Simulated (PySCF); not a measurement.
Excited-state calculation of CH8O4Si3

The run: excited-state calculation of CH8O4Si3, SMILES CO[SiH]1O[SiH2]O[SiH2]O1. Method and program: TDDFT PBE0/def2-SVPD, vertical, gas phase, core orbitals frozen in the response (PySCF 2.14.0).

The geometry comes from this level: GFN2-xTB. It belongs to a series of runs on one base structure; here: PBE0/def2-SVPD; 1 states.

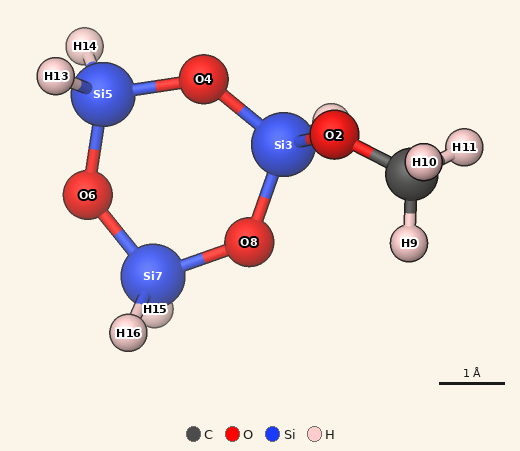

The structure (ball-and-stick view, seen at a tilt; atoms are numbered from 1 in the order of the input).

The input:
```
{"job": {"kind": "uv", "xc": "PBE0", "basis": "def2-SVPD", "nstates": 1, "ntriplets": 5, "tda": false}, "charge": 0, "multiplicity": 1}
C      2.993052    -0.192072     0.546127
O      1.777878     0.463092     0.761003
Si     0.514215     0.485225    -0.230166
O     -0.529960     1.474367     0.502548
Si    -2.121355     1.283343     0.750730
O     -2.555698    -0.222788     0.320860
Si    -1.674621    -1.478073    -0.212974
O     -0.135305    -0.994834    -0.410538
H      2.832980    -1.236577     0.272731
H      3.570610    -0.138284     1.469370
H      3.546702     0.298732    -0.257454
H      0.770147     0.983632    -1.572643
H     -2.334429     1.411716     2.181604
H     -2.808961     2.179851    -0.164554
H     -2.189699    -1.816304    -1.529982
H     -1.663153    -2.492083     0.829411
```

The first line tells a small driver script what to run in PySCF; the rest is the geometry in Å.

Run on 1 CPU thread, shared host.

Launched with:
```bash
OMP_NUM_THREADS=1 python <driver script> task.json out
```

The program's output:
```
coarse grid: 15264 points
cycle   1  E = -1210.8780954861  dE =  1.423e+00  |g| = 1.244e+00  |ddm| = 9.349e+00
cycle   2  E = -1210.4779501462  dE =  4.001e-01  |g| = 1.894e+00  |ddm| = 5.714e+00
cycle   3  E = -1211.1597368614  dE = -6.818e-01  |g| = 7.509e-02  |ddm| = 3.123e+00
cycle   4  E = -1211.1607134853  dE = -9.766e-04  |g| = 4.210e-02  |ddm| = 3.755e-01
cycle   5  E = -1211.1610285135  dE = -3.150e-04  |g| = 1.430e-02  |ddm| = 1.183e-01
cycle   6  E = -1211.1610670553  dE = -3.854e-05  |g| = 2.332e-03  |ddm| = 4.060e-02
cycle   7  E = -1211.1610681662  dE = -1.111e-06  |g| = 6.400e-04  |ddm| = 6.487e-03
final grid: 134800 points
cycle   8  E = -1211.3369780251  dE = -1.345e-05  |g| = 1.245e-02  |ddm| = 1.146e-01
cycle   9  E = -1211.3369478597  dE =  3.017e-05  |g| = 1.787e-02  |ddm| = 4.145e-02
cycle  10  E = -1211.3370067957  dE = -5.894e-05  |g| = 8.424e-04  |ddm| = 2.548e-02
cycle  11  E = -1211.3370069657  dE = -1.700e-07  |g| = 1.236e-04  |ddm| = 1.245e-03
cycle  12  E = -1211.3370069681  dE = -2.395e-09  |g| = 7.343e-05  |ddm| = 3.073e-04
cycle  13  E = -1211.3370069691  dE = -9.550e-10  |g| = 1.864e-05  |ddm| = 1.256e-04
```

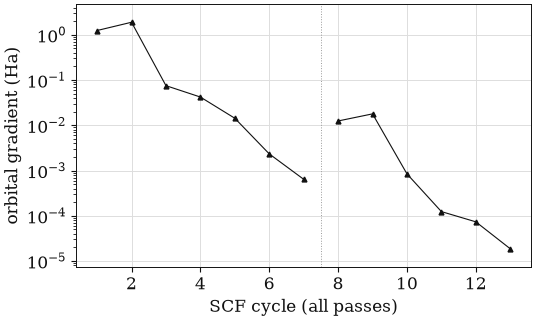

Convergence of the self-consistent field: orbital gradient against the SCF cycle. The dotted line marks the change from a coarse to the final integration grid. The first 7 cycles use a coarse grid, the final grid takes over at cycle 8, and the field converges after 13 cycles in all.

```
converged SCF energy = -1211.3370069691

Static polarisability (au): isotropic 87.985, principal 80.771 86.387 96.796

Singlet excitations
state   eV       nm        f      main configurations
  1   7.3948    167.7   0.03075   H->L 0.93

Triplet excitations (Tamm-Dancoff, eV): 7.0592 7.3497 7.4464 7.6672 7.7516
```

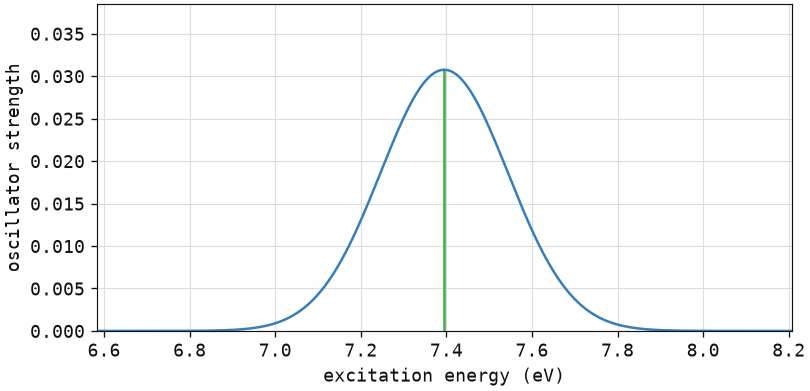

Computed excitations as sticks (degenerate states added up, dark ones marked on the axis), with a Gaussian envelope of 0.35 eV full width at half maximum, scaled to the tallest. Of the 1 states the lowest lies at 7.39 eV (f = 0.031); the strongest line is at 7.39 eV, or 168 nm (f = 0.031).

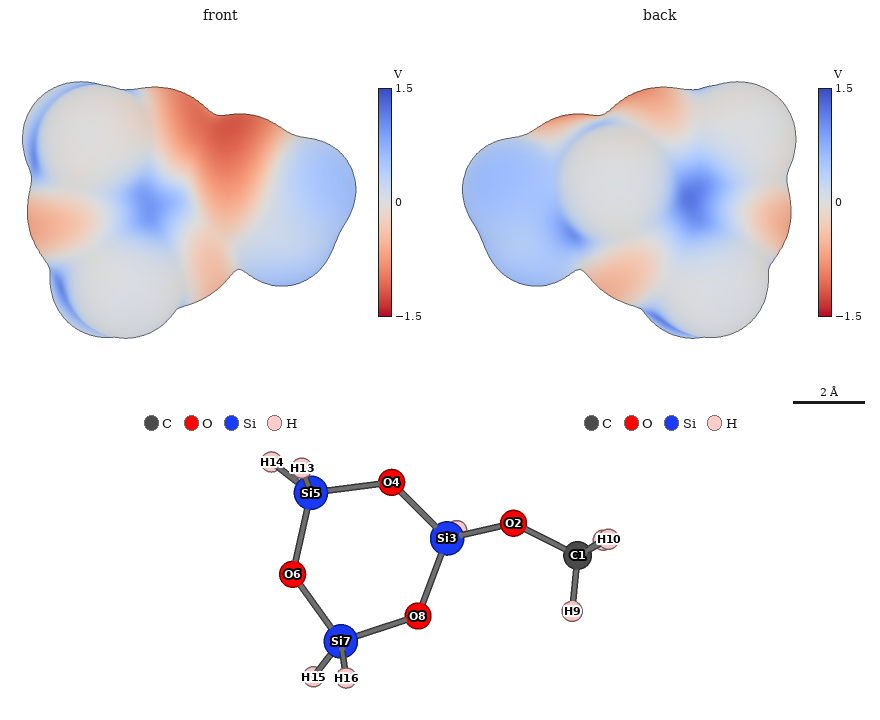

The electrostatic potential painted on the density surface at 0.001 e/bohr³, seen face on and from behind; red is negative and blue positive. The bare structure is drawn below in the same view. Its dipole moment is 1.14 D.

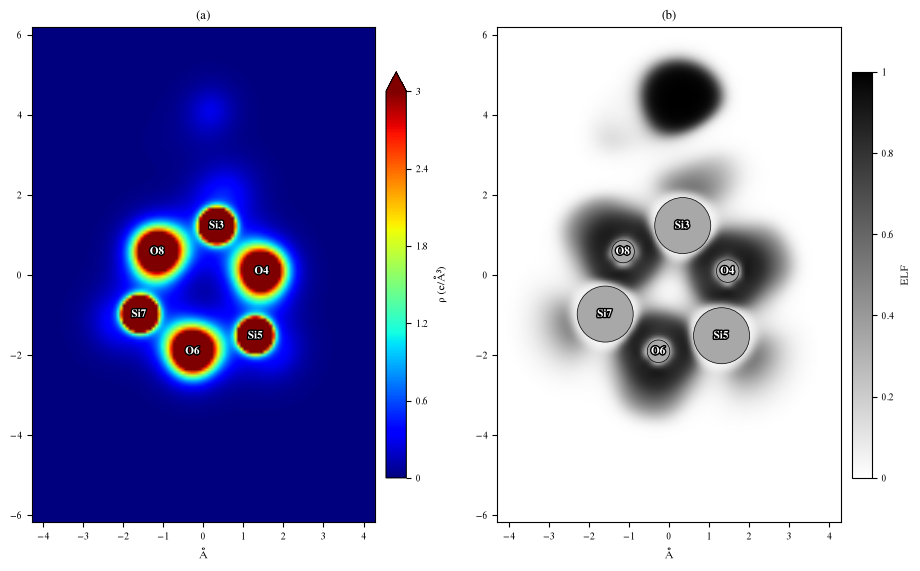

(a) electron density; (b) electron localisation function on the plane of atoms O6, Si7 and O8. Grey discs, where drawn, cover atomic cores.

Results in brief:

| quantity | value |
| --- | --- |
| outcome | converged |
| total energy | −1211.337007 hartree |
| HOMO | −8.48 eV |
| LUMO | 0.21 eV |
| dipole moment | 1.14 D |
| mean polarisability | 87.98 a.u. |
| lowest singlet excitation | 7.39 eV |
| wall time | 84 s |
| peak memory | 1 GiB |

Remarks:

Settings chosen away from the usual ones: PBE0/def2-SVPD; 1 states.

Hardware: one thread of Arm Neoverse N1. The machine was shared with other jobs.
